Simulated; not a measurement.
## TaCd3 (built on the sites of a database entry of NbCd3): vibrational entropy S against temperature, fitted and tested on a withheld row

System: TaCd3 (built on the sites of a database entry of NbCd3), 1 Ta and 3 Cd in the cell, space group Pm-3m. Cell as run: a = 4.258, b = 4.258, c = 4.258 Å, angles 90.0, 90.0, 90.0°, 4 atoms. From the study “Lattice dynamics of TaCd3 (built on the sites of a database entry of NbCd3)”.

Method: DFT r2SCAN, scalar-relativistic, plane waves, PAW. Settings shared by all rows: cutoff 500 eV, 8×8×8 k-mesh, 2×2×2 q-mesh, Methfessel-Paxton occupations, smearing width 0.15 eV. The q mesh stands for a supercell only 8.5 Å across, so branches between the solved wavevectors are rough. The phonon runs are without spin polarisation, although the cell has an odd electron count. Spin-orbit coupling is left out, which can matter for the heavy elements here. The starting cell was built on a prototype and not taken from a measurement, so the phase need not exist. These are harmonic frequencies at zero temperature: anharmonic shifts, linewidths and thermal expansion are left out.

Harmonic thermodynamic functions per atom, from the density of states. Interpolated from a 2×2×2 q mesh, rough between the solved points.

The table, with one value held back:

```tsv
temperature (K)	vibrational entropy S (J/mol-atom/K)
0	0.00
50	5.40
100	16.47
200	31.71
300	41.42
400	48.45
500	53.94
600	58.46
700	62.28
800	65.59
900	68.52
1000	?
```

**Question.** What vibrational entropy S should the row at temperature = 1000 K hold? Fit a suitable law to the other rows.

**Law.** At high temperature the harmonic entropy is S = 3R [ln(T/θ₀) + 1] + b/T², with kθ₀ the geometric mean of ħω, so S − 3R ln T is a straight line in 1/T² (3R = 24.943 J/(mol K), T in K). Only rows from 300 K up are used. In symbols, S − 3R ln T = c0 + c1 (10⁴/T²), with vibrational entropy S in J/mol-atom/K.

**Fit.** Least squares on 7 rows: the means are 0.0413953 for 10⁴/T² and -101.065 for S − 3R ln T; the sums about the means are Sxx = 0.00744136 and Sxy = 0.0228061. So c1 = Sxy/Sxx = 3.0648 and c0 = -101.065 − c1 × 0.0413953 = -101.191.

```tsv
temperature (K)	10⁴/T²	S − 3R ln T	computed	fit	computed − fit
300	0.11111	-100.8517	41.42	41.421	-0.001
400	0.0625	-100.9975	48.45	48.448	0.002
500	0.04	-101.0735	53.94	53.945	-0.005
600	0.027778	-101.1012	58.46	58.455	0.005
700	0.020408	-101.1262	62.28	62.278	0.002
800	0.015625	-101.1469	65.59	65.594	-0.004
900	0.012346	-101.1549	68.52	68.522	-0.002
```

The intercept is 3R (1 − ln θ₀), so θ₀ = exp(1 − c0/3R) = 157 K, or 109 cm⁻¹.

**Prediction.** At temperature = 1000 K, 10⁴/T² = 0.01, the fit gives S − 3R ln T = -101.1604, so the law predicts 71.143 J/mol-atom/K. The computed value is 71.14 J/mol-atom/K, within one unit of its last digit of the prediction. The row lies beyond the fitted rows, so this is an extrapolation.

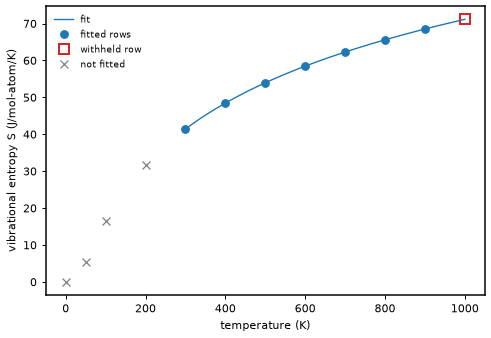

The rows, the fitted law and the withheld row.

Run time: 8.4 min on 8 threads of Arm Neoverse V1, shared host (DFPT phonons, r2SCAN, TaCd3, 4 atoms, k-mesh 8×8×8, cutoff 500 eV, q-mesh 2×2×2).

[Logs are printed without paths, hosts, clocks, repeated set-up lines and the standing remarks that a program may print on its own settings, such as how far it seeks lower states.]

[Hosts, paths, dates, database ids (printed as entryN), source tags and the programs' standing remarks are cut or masked in the printed files.]
